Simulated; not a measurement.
# Wannier-function calculation of InP

The run: Wannier-function calculation of InP (P6₃mc, 4 atoms in the cell). Method and program: maximally localised Wannier functions of PBE bands, plane waves, PAW, no spin polarisation.

The structure was built on a prototype by a generator. The geometry comes from this level: r2SCAN. It belongs to a series of runs on one base structure; here: cation s and anion p, disentangled. Figures and captions count atoms from 1; the log counts them from 0 in places.

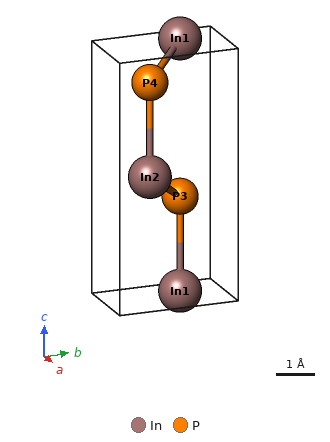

The input geometry (ball-and-stick view of the cell of the calculation, seen slightly off an axis; atoms are numbered from 1 in the order of the input). An atom can appear more than once, as a periodic image. Near neighbours in the periodic cell (some may lie outside the picture): In has 4 P at 2.56 Å; P has 4 In at 2.56 Å.

Input
```yaml
crystal:
  lattice:
    - [4.1702585903, 0.0, 0.0]
    - [-2.0851292951, 3.6115498795, 0.0]
    - [0.0, 0.0, 6.8448796769]
  atoms:
    - { symbol: In, position: [0.3333333333, 0.6666666667, 0.0002475796] }
    - { symbol: In, position: [0.6666666667, 0.3333333333, 0.5002475796] }
    - { symbol: P, position: [0.3333333333, 0.6666666667, 0.3747524204] }
    - { symbol: P, position: [0.6666666667, 0.3333333333, 0.8747524204] }
kpoints:
  mp_grid: { grid: [6, 6, 4] }
  band_path:
    path:
      - [[0.0, 0.0, 0.0], [0.5, 2.801465770494e-17, 5.124633145331e-19], [0.3333333333333, 0.3333333333333, 3.416422096888e-19], [0.0, 0.0, 0.0], [-2.070770823804e-36, 1.724660145506e-37, 0.5], [0.5, 2.796709180983e-17, 0.5], [0.3333333333333, 0.3333333333333, 0.5], [-2.070770823804e-36, 1.724660145506e-37, 0.5]]
      - [[0.5, 2.796709180983e-17, 0.5], [0.5, 2.801465770494e-17, 5.124633145331e-19]]
      - [[0.3333333333333, 0.3333333333333, 0.5], [0.3333333333333, 0.3333333333333, 3.416422096888e-19]]
    npoints: 10
hamiltonian:
  xc: pbe
scf:
  occupations: { method: fixed }
  n_extra_bands: 8
output:
  forces: false
  stress: false
  eigenvalues: true
  wannier:
    kmesh: [6, 6, 4]
    projections: [{ species: In, l: s, shell: 5 }, { species: P, l: p, shell: 3 }]
    minimise: true
    write_hr: true
    conv_tol: 1.0e-08
    max_iter: 3000
    disentanglement: { window: [-3.25, 19.39], frozen_window: [-0.25, 8.19] }
  write_density: true
  write_potential: true
  elf: true
  volumetric_format: npy
```

File wannier.win
```
! dft wannier90 interface
! projections by site (counted from 0) and shell: 0 5S, 1 5S, 2 3P, 3 3P
! states of the run's bands (counted from 1): 1-36
num_bands = 36
num_wann  = 8
num_iter  = 2000
conv_tol = 1e-8
conv_window = 5
dis_win_min = -3.25
dis_win_max = 19.39
dis_froz_min = -0.25
dis_froz_max = 8.19
dis_num_iter = 10000
guiding_centres = true
write_hr = true

begin unit_cell_cart
Ang
        4.170258590271085   -2.886742887079496e-11                      0.0
      -2.0851292951105425       3.6115498795394743                      0.0
                      0.0                      0.0             6.8448796769
end unit_cell_cart

begin atoms_frac
In        0.3333333333333333       0.6666666666666666             0.0002475796
In        0.6666666666666666       0.3333333333333333             0.5002475796
P         0.3333333333333333       0.6666666666666666             0.3747524204
P         0.6666666666666666       0.3333333333333333             0.8747524204
end atoms_frac

mp_grid = 6 6 4
```

Machine: 4 threads of Arm Neoverse V2, 24 GiB of memory available, shared host.

Run as:
```bash
dft run input.yaml --threads 4 --pin off --max-ram 3686MiB --backend cpu --events-out ev --progress --plain --runs-dir out
```

Output
```
scf.n_extra_bands = 8 over 18 filled bands (N_el = 36.0): the run solves 26 bands
Engine: dft, aarch64-unknown-linux-gnu
Pseudopotentials: kind: paw
Pseudopotential: In, paw, valence charge 13, recommended cutoff 420 eV (normal), In.paw
Pseudopotential: P, paw, valence charge 5, recommended cutoff 420 eV (normal), P.paw
Functional definition: PBE
  parameter kappa = 0.804
  parameter beta = 0.06672455060314922
  exchange = pbe_x(kappa = kappa, mu = beta*pi^2/3)
  correlation = pbe_c(beta = beta)
Crystal: 4 atoms, lattice volume = 103.091 Å³
Basis set: ecut = 420 eV, 1985 PW (Γ)
Bands: 26, of which v1, the nominal top of the filled ones, is band 18 counted from 1 (17 counted from 0)
Symmetry: 12 space group operations
Space group: P63mc (ITA 186), of the structure as read, at distance tolerance 4.7e-5 Å
k-points: 21 of 144 (time reversal used)
Non-local potential: In, projectors of the file, l = 0: 2, l = 1: 2, l = 2: 2, l = 3: 2
Non-local potential: P, projectors of the file, l = 0: 2, l = 1: 2, l = 2: 2
PAW form: soft (Blöchl's): semilocal exchange-correlation on the pseudo side does not see the compensation charge
PAW one-centre angular grid: In, 590 points (default); XC on 64 Gauss nodes
PAW one-centre angular grid: P, 110 points (default); XC on 64 Gauss nodes
Initial density: superposition of atomic densities (neutral atoms: chi_scale 0, normalization atom), corrected by the library's trained network
Initial wavefunctions: pseudopotential atomic-orbital guess
Functional: x = pbe(κ = 0.804, μ = 0.2195149727645171), c = pbe(β = 0.06672455060314922)
SCF iter   1: F=—  HF=-12707.975004 eV  |F-HF|=—  |Δ(HF+E_count)|=         —  Δρ=1.78e-3  dr2=6.78e-3  ethr=1.77e-3  ⟨swp⟩=5.4  Hψ=2264  notcnv=0  defer=121
preconditioner: auto → Resta (q_TF=auto, 2.289 Å⁻¹)  ε∞=3.2  [insulator: Δε(μ)=0.631 eV  Ē_g=14.657 eV  n_scr=22 (ndim 8)  ℏωp=21.9 eV  f_vac=0.034  ε∞_Penn≈3.2]
SCF iter   2: F=—  HF=-12707.969209 eV  |F-HF|=—  |Δ(HF+E_count)|=   5.79e-3  Δρ=8.83e-4  dr2=9.10e-4  ethr=1.88e-5  ⟨swp⟩=3.0  Hψ=1192  notcnv=0  defer=125
SCF iter   3: F=—  HF=-12707.969070 eV  |F-HF|=—  |Δ(HF+E_count)|=   1.39e-4  Δρ=3.06e-4  dr2=1.67e-4  ethr=2.53e-6  ⟨swp⟩=2.8  Hψ=901  notcnv=0  defer=124
SCF iter   4: F=—  HF=-12707.969123 eV  |F-HF|=—  |Δ(HF+E_count)|=   5.28e-5  Δρ=1.15e-4  dr2=1.81e-5  ethr=4.65e-7  ⟨swp⟩=2.9  Hψ=849  notcnv=0  defer=121
SCF iter   5: F=—  HF=-12707.969139 eV  |F-HF|=—  |Δ(HF+E_count)|=   1.64e-5  Δρ=1.75e-5  dr2=3.79e-7  ethr=5.04e-8  ⟨swp⟩=3.0  Hψ=1031  notcnv=0  defer=117
SCF iter   6: F=-12707.969140 eV  HF=-12707.969140 eV  |F-HF|=4.83e-8  |Δ(HF+E_count)|=   7.73e-7  Δρ=3.16e-6  dr2=1.49e-8  ethr=2.78e-10  ⟨swp⟩=11.0  Hψ=2799  notcnv=0
SCF 1 converged in 6 iterations: F = -12707.969140 eV  dr2 = 1.49e-8
  greatest PAW one-centre occupation: 0.981 electrons in one spin orbital (limit 2), on the In atom at site 1 (counted from 0), in its partial waves of l = 2
NSCF: frozen V_eff on 93 k-points
NSCF: frozen V_eff on 24 k-points
the Wannier pass solved 24 of the 144 points of its mesh, and has the states at the others by symmetry: states obtained by the crystal's operations at points that were solved too leave a residual of 2.27e-13 eV (read by the count's bands and the next), within 6.67e-6 eV
NSCF: frozen V_eff on 24 k-points
the Wannier pass solved 24 of the 144 points of its mesh, and has the states at the others by symmetry: states obtained by the crystal's operations at points that were solved too leave a residual of 2.40e-13 eV (read by the count's bands and the next), within 6.67e-6 eV
NSCF: frozen V_eff on 24 k-points
the Wannier pass solved 24 of the 144 points of its mesh, and has the states at the others by symmetry: states obtained by the crystal's operations at points that were solved too leave a residual of 3.35e-13 eV (read by the count's bands and the next), within 6.67e-6 eV
SCF converged after 6 iterations
Free energy (F): -12707.969140 eV
Harris-Foulkes:  -12707.969140 eV  (|F-HF|=4.83e-8)
Internal energy: -12707.969140 eV  (E = F + TS)
E sigma→0 (E₀):  -12707.969140 eV
Fermi energy:    6.745340 eV
--- Per-component energies (eV) ---
  E_band       = -112.908691
  E_kinetic    = 626.157576
  E_local      = -2830.147685  (includes V_loc(G=0)·N_el)
  E_nonlocal   = 802.842101
  E_hartree    = 1116.075058
  E_xc         = -552.710338
  E_vxc        = -319.092528  (∫ρ·V_xc dr)
  E_paw        = -9450.495171  (= ΣΔE_a)
  E_vpaw       = -624.821276  (= ΣTr[D̂ρ^β])
  E_aug_tail   = 0.000058  (compensation charges beyond the density's cutoff)
  E_ewald      = -2419.690739
  E_smearing   = -0.000000  (= −TS)
  E_closure    = -0.000000  (closes the sum)
  Σ components = -12707.969140   (vs F -12707.969140, Δ=0.00e0)
--- Band table (eV; the first three rows and the last of 21) ---
  k-point 0: bands = ["-7.5542", "-7.4441", "-7.4374", "-7.4374", "-7.4164", "-7.4164", "-7.3188", "-7.3188", "-7.2874", "-7.2874", "-4.6639", "-3.0093", "1.0876", "5.7452", "5.7452", "6.6393", "6.7453", "6.7453", "7.3903", "7.9407", "10.6988", "10.6988", "10.9876", "12.1813", "12.1813", "14.3590"]
  k-point 1: bands = ["-7.5384", "-7.4606", "-7.4350", "-7.4350", "-7.4202", "-7.4202", "-7.3135", "-7.3135", "-7.2913", "-7.2913", "-4.4932", "-3.3726", "1.7583", "5.1163", "5.8694", "5.8694", "6.5703", "6.5703", "8.0999", "8.4824", "10.8546", "10.8546", "10.8614", "11.8616", "11.8616", "13.4988"]
  k-point 2: bands = ["-7.4999", "-7.4999", "-7.4283", "-7.4283", "-7.4283", "-7.4283", "-7.3017", "-7.3017", "-7.3017", "-7.3017", "-4.0142", "-4.0142", "3.2859", "3.2859", "6.1954", "6.1954", "6.1954", "6.1954", "8.5058", "8.5058", "11.2878", "11.2878", "11.2878", "11.2878", "11.8935", "11.8935"]
  k-point 20: bands = ["-7.5753", "-7.5753", "-7.3866", "-7.3866", "-7.3811", "-7.3811", "-7.3078", "-7.3078", "-7.3044", "-7.3044", "-2.5035", "-2.5035", "1.1462", "1.1462", "3.5866", "3.5866", "5.3243", "5.3243", "9.2602", "9.2602", "11.4125", "11.4125", "12.2855", "12.2855", "14.3248", "14.3248"]
Wannier search: line search 1 of at most 3000: gauge-dependent spread (as the search counts it) 1.2909386 Å², largest recent change 9.0e-1 Å² and fall left 2.1e-3 Å² against conv_tol 1.0e-8 Å², 0 stops escaped
WARN: [file] 80 periodic images of 80 elements of H(R) lie 4.88e-4 to 1.95e-3 Å beyond their element's nearest image, near the 9.77e-4 Å window within which an element is shared among its images; whether they share it moves the interpolated H(k) by 9.0e-3 eV (Frobenius norm, root mean square over the Brillouin zone); at the model's own mesh points H(k) does not change
```

File rho_z.tsv
```
# z_ang	rho[e/angstrom^3]
# format = dft-planar-average/11
# lattice	4.170258590	-0.000000000	0.000000000
# lattice	-2.085129295	3.611549880	0.000000000
# lattice	0.000000000	0.000000000	6.844879677
# sites	4
# site	49	0.000000000	2.407699920	0.001694653
# site	49	2.085129295	1.203849960	3.424134491
# site	15	0.000000000	2.407699920	2.565135226
# site	15	2.085129295	1.203849960	5.987575065
0.000000	8.814279e-1
0.142602	7.993306e-1
0.285203	6.406288e-1
0.427805	4.585981e-1
0.570407	3.004229e-1
0.713008	1.900993e-1
0.855610	1.272461e-1
0.998212	9.713872e-2
1.140813	8.547954e-2
1.283415	8.504784e-2
1.426017	9.298504e-2
1.568618	1.082844e-1
1.711220	1.303532e-1
1.853822	1.568581e-1
1.996423	1.832487e-1
2.139025	2.060348e-1
2.281627	2.275851e-1
2.424228	2.553427e-1
2.566830	2.979802e-1
2.709432	3.663523e-1
2.852033	4.705556e-1
2.994635	6.076961e-1
3.137237	7.525432e-1
3.279838	8.596735e-1
3.422440	8.814279e-1
3.565041	7.993306e-1
3.707643	6.406288e-1
3.850245	4.585981e-1
3.992846	3.004229e-1
4.135448	1.900993e-1
4.278050	1.272461e-1
4.420651	9.713872e-2
4.563253	8.547954e-2
4.705855	8.504784e-2
4.848456	9.298504e-2
4.991058	1.082844e-1
5.133660	1.303532e-1
5.276261	1.568581e-1
5.418863	1.832487e-1
5.561465	2.060348e-1
5.704066	2.275851e-1
5.846668	2.553427e-1
5.989270	2.979802e-1
6.131871	3.663523e-1
6.274473	4.705556e-1
6.417075	6.076961e-1
6.559676	7.525432e-1
6.702278	8.596735e-1
```

File v_z.tsv
```
# z_ang	v_es[eV]	v_tot[eV]
# format = dft-planar-average/11
# xc	pbe
# density_cutoff_ev	1680
# datasets	In=:simpson_from_first_knot:soft	P=:simpson_from_first_knot:soft
# lattice	4.170258590	-0.000000000	0.000000000
# lattice	-2.085129295	3.611549880	0.000000000
# lattice	0.000000000	0.000000000	6.844879677
# sites	4
# site	49	0.000000000	2.407699920	0.001694653
# site	49	2.085129295	1.203849960	3.424134491
# site	15	0.000000000	2.407699920	2.565135226
# site	15	2.085129295	1.203849960	5.987575065
0.000000	-5.930381e-1	-1.242589e1
0.142602	2.128477e-1	-1.111328e1
0.285203	1.174093e0	-9.437339e0
0.427805	2.400410e0	-7.325213e0
0.570407	3.891988e0	-4.829471e0
0.713008	5.539642e0	-2.181082e0
0.855610	7.124286e0	2.326654e-1
0.998212	8.354722e0	1.951932e0
1.140813	9.109485e0	2.788277e0
1.283415	9.508224e0	3.106196e0
1.426017	9.591633e0	3.107924e0
1.568618	9.335960e0	2.585206e0
1.711220	8.671459e0	1.459820e0
1.853822	7.429730e0	-3.207209e-1
1.996423	5.617068e0	-2.687642e0
2.139025	3.539083e0	-5.321002e0
2.281627	1.573961e0	-7.883665e0
2.424228	-9.382019e-2	-1.015156e1
2.566830	-1.531979e0	-1.214425e1
2.709432	-2.653687e0	-1.378444e1
2.852033	-3.211492e0	-1.480163e1
2.994635	-3.082576e0	-1.501428e1
3.137237	-2.387657e0	-1.450969e1
3.279838	-1.457642e0	-1.355957e1
3.422440	-5.930381e-1	-1.242589e1
3.565041	2.128477e-1	-1.111328e1
3.707643	1.174093e0	-9.437339e0
3.850245	2.400410e0	-7.325213e0
3.992846	3.891988e0	-4.829471e0
4.135448	5.539642e0	-2.181082e0
4.278050	7.124286e0	2.326654e-1
4.420651	8.354722e0	1.951932e0
4.563253	9.109485e0	2.788277e0
4.705855	9.508224e0	3.106196e0
4.848456	9.591633e0	3.107924e0
4.991058	9.335960e0	2.585206e0
5.133660	8.671459e0	1.459820e0
5.276261	7.429730e0	-3.207209e-1
5.418863	5.617068e0	-2.687642e0
5.561465	3.539083e0	-5.321002e0
5.704066	1.573961e0	-7.883665e0
5.846668	-9.382019e-2	-1.015156e1
5.989270	-1.531979e0	-1.214425e1
6.131871	-2.653687e0	-1.378444e1
6.274473	-3.211492e0	-1.480163e1
6.417075	-3.082576e0	-1.501428e1
6.559676	-2.387657e0	-1.450969e1
6.702278	-1.457642e0	-1.355957e1
```

File wannier.spreads.toml
```
omega_i_ang2 = 22.448253521429592
omega_d_ang2 = 0.11981714877891662
omega_od_ang2 = 1.1612947498748307
omega_total_ang2 = 23.72936542008334
least_projectability = 0.23841780036143326
b_vectors_match_mmn = true
n_iter = 41
converged = true
rejected_fitted_steps = 2
dis_converged = true
dis_n_iter = 1215
dis_n_moved = 0
dis_level_miss = 0.0033270676822369375

[[wannier]]
r = [2.068046240926883, 1.1594662632684154, 6.107116951454399]
spread = 2.772778558434453

[[wannier]]
r = [0.017106710990076036, 2.452068000394854, 2.6846773054071607]
spread = 2.772778731560349

[[wannier]]
r = [-0.02277918223167288, 2.367943103276652, 2.684728818145406]
spread = 2.772865640197926

[[wannier]]
r = [2.107878687113258, 1.2436158451750758, 6.107168923208949]
spread = 2.772865690274088

[[wannier]]
r = [2.0851532407552407, 1.2038304553375276, 2.9527225719548067]
spread = 3.078147545576165

[[wannier]]
r = [-0.00002391223813046635, 2.4077194855464272, -0.4697172704326437]
spread = 3.0781476309458817

[[wannier]]
r = [0.0046174678799105785, 2.403951568916981, 2.226992793138484]
spread = 3.240890784166199

[[wannier]]
r = [2.080517050615424, 1.2076037880198678, 5.649432560101612]
spread = 3.240890838928408

[[curvature_check]]
after_line_search = 10
omega_tilde_before_ang2 = 1.281113878271198
krylov_steps = 29
lowest_ritz_value_ang2 = -3.7486351804044934e-5
residual_ang2 = 7.37361147701811e-14
settled = true
first_negative_step = 9
curvature_along_ang2 = -3.538814819468406e-5
angle_rad = 0.03596365695022287
omega_tilde_after_ang2 = 1.2811138392418602
outcome = "escaped"

[[curvature_check]]
after_line_search = 25
omega_tilde_before_ang2 = 1.2811131885631508
krylov_steps = 29
lowest_ritz_value_ang2 = -1.5633112807572925e-5
residual_ang2 = 1.1817088060017483e-13
settled = true
first_negative_step = 18
curvature_along_ang2 = -1.563311280757293e-5
angle_rad = 0.05022677969289269
omega_tilde_after_ang2 = 1.2811127211884703
outcome = "escaped"

[[curvature_check]]
after_line_search = 41
omega_tilde_before_ang2 = 1.2811118986537473
krylov_steps = 29
lowest_ritz_value_ang2 = 3.5009740189800155e-5
residual_ang2 = 8.37967385190084e-14
settled = true
outcome = "no-negative-curvature"
```

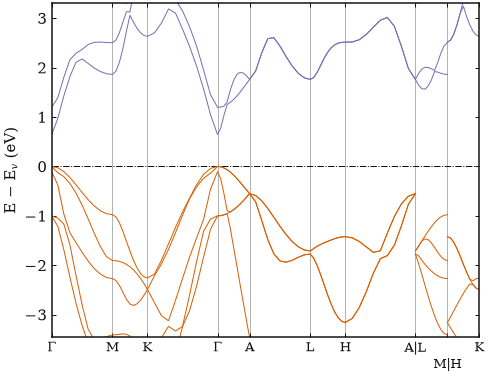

Band structure along Γ–M–K–Γ–A–L–H–A|L–M|H–K, with energies from the valence-band top. There is a gap of 0.64 eV on this path, direct, at Γ.

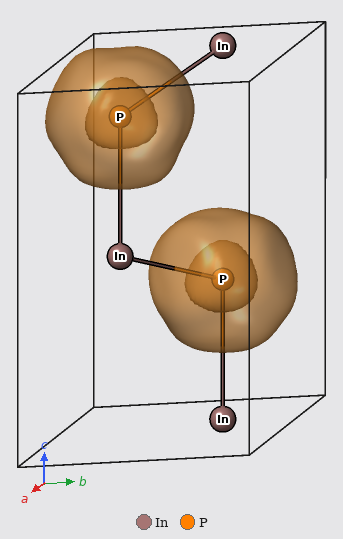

Isosurface of the electron localisation function at 0.65 (orange), seen slightly off an axis. Core shells and regions of very low density are left out. Sticks mark near contacts. The outline is the cell set on symmetry axes. Values along the shortest contacts: In–P (2.56 Å): the ELF is about 0.55 at the midpoint. The fields are those of the smooth PAW valence density.

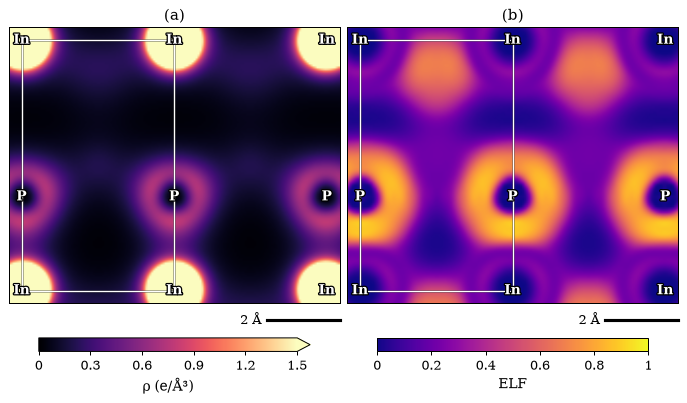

(a) valence electron density; (b) ELF on the (010) plane of the conventional cell. In–P (2.56 Å): ρ at the midpoint is about 0.44 e/Å³; the ELF is about 0.55 at the midpoint. Away from the nuclei the density in this plane falls to 0.02 e/Å³ at its lowest.

Summary

| quantity | value |
| --- | --- |
| outcome | converged |
| space group (tolerance 0.01 Å) | P6₃mc (186) |
| electrons treated | 36 |
| free energy | −12707.9691 eV |
| total spread of the Wannier functions | 23.729 Å² |
| Fermi energy | 6.745 eV |
| gap on the k-point mesh | 0.64 eV |
| wall time | 12 s (CPU time 45 s) |
| peak memory | 0.54 GiB |
